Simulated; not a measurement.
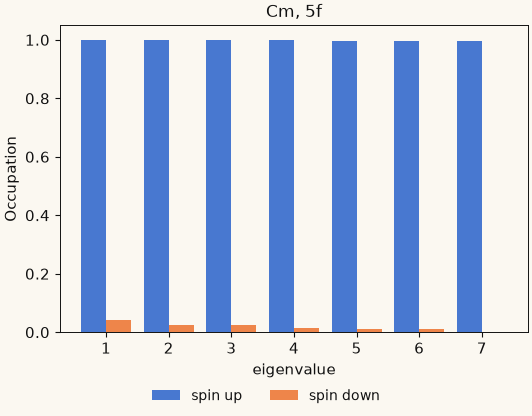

Eigenvalues of the local occupation matrix of the f shell (Löwdin-orthogonalised atomic projectors).

System: CmAgO2, space group R-3m, 4 atoms in the cell, NaFeO2 type.

Method: DFT PBE+U, scalar-relativistic, plane waves, PAW, Ueff = 4 eV on Cm f, spin-polarised, 10×10×10 k mesh, Gaussian smearing of 0.05 eV.

Q: What configuration do these occupations show?

A: Counting eigenvalues over 0.6 as filled, Cm has 7 filled f states (f⁷), 7 up and 0 down; the eigenvalues sum to 7.1. The small eigenvalues come from mixing with neighbours' orbitals.

The run may have settled in a state above the lowest, so this need not be the ground state. The structure was built from a prototype or by substitution, so it need not be a known phase. Spin-orbit coupling is left out, which matters for Cm.

Time and hardware: a run of the PBE+U single point behind this (4 atoms in its input) needed 14 s on 2 threads of Arm Neoverse V1, with a peak memory of 0.76 GiB. The host was shared, so the time is rough. The program was a development build.
